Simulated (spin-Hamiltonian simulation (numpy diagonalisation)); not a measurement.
# χT and magnetisation of V³⁺

Computed from a spin Hamiltonian for V³⁺ in a powder, as isolated centres without exchange between them. Spin S = 1; g = 1.9298; D = 5800 MHz. χ is taken as moment over field at 0.1 T.

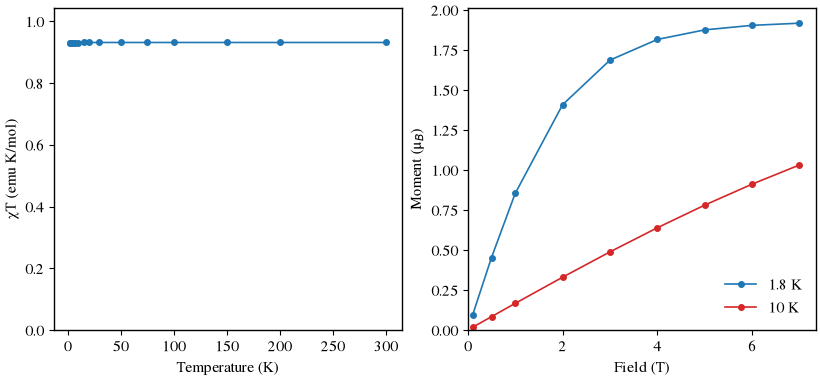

At 300 K χT is 0.931 emu K/mol, an effective moment of 2.73 μ_B. Free spins with S = 1 and these g values give the same: N_A μ_B² g² S(S + 1)/3k_B = 0.931. Down to 1.8 K it stays within 1 % of that value: Curie's law holds. At 1.8 K and 7 T the moment is 1.92 μ_B, close to the saturation value g S = 1.93 μ_B.
